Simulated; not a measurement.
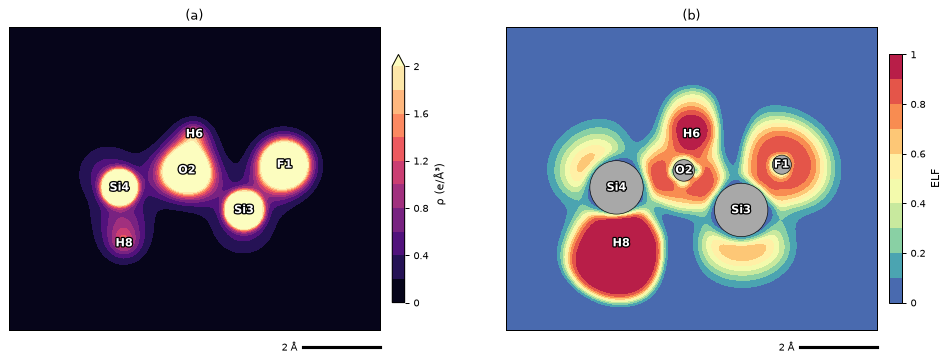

*FH5OSi2 (SMILES F[SiH][OH+][SiH3]) (charge +1, doublet). (a) total electron density; (b) electron localisation function on the plane of atoms F1, Si3 and O2. Grey discs cover the atomic cores in the ELF map.*

Geometry: B3LYP/6-31G*.

These are results of isolated molecule in a Gaussian basis; Kohn-Sham density functional theory, functional PBE0, not measurements.

Input

```
crystal:
  periodic: [false, false, false]
  atoms:
    - {symbol: F, position_ang: [-3.056460, 1.621203, -0.905216]}
    - {symbol: O, position_ang: [-0.631343, 0.893736, -1.363868]}
    - {symbol: Si, position_ang: [-1.971728, 1.939092, -2.029167]}
    - {symbol: Si, position_ang: [1.116558, 0.728379, -1.859491]}
    - {symbol: H, position_ang: [-1.399578, 3.313250, -1.923599]}
    - {symbol: H, position_ang: [-0.935513, 0.318162, -0.629280]}
    - {symbol: H, position_ang: [1.865504, 1.225873, -0.695463]}
    - {symbol: H, position_ang: [1.124513, 1.610487, -3.037318]}
    - {symbol: H, position_ang: [1.264166, -0.707327, -2.142503]}
basis:
  gaussian:
    orbitals: def2-TZVPD
total_charge: 1
magnetization:
  spin_polarized: true
  initial_magnetization: 1
hamiltonian:
  xc: {name: PBE0}
output: {forces: true, orbitals: {seedname: orbitals}}
```

Command:

```sh
dft run input.yaml --threads 1 --pin off --max-ram 2610MiB --events-out events.jsonl --progress --plain --runs-dir runs
```

What does the map show?

Answer.
- Atoms in the plane: F, O, Si and H.
- Si–F (1.59 Å): ρ is about 1.2 e/Å³ halfway; the ELF peaks at about 0.85 in the valence shell of F, 0.6 Å from its nucleus, and is about 0.50 at the midpoint.
- Si–O (1.82 Å): ρ is about 0.75 e/Å³ halfway; the ELF peaks at about 0.90 between the atoms (a polar covalent bond).
- O–H (0.98 Å): ρ is about 3.7 e/Å³ halfway; the ELF climbs to about 1 towards the hydrogen, as it does in any bond to H: a covalent bond by its length.
- Si–H (1.47 Å): ρ at the midpoint is about 0.87 e/Å³; the ELF climbs to about 1 towards the hydrogen.
- The ELF also peaks beside F1, away from the bonds: non-bonding electrons, paired or unpaired.

Run time: the run behind this (9 atoms in its input) took 9.3 s on one thread of Intel Xeon 6975P-C (Granite Rapids). The host was shared, so the time is rough. The program was a development build.
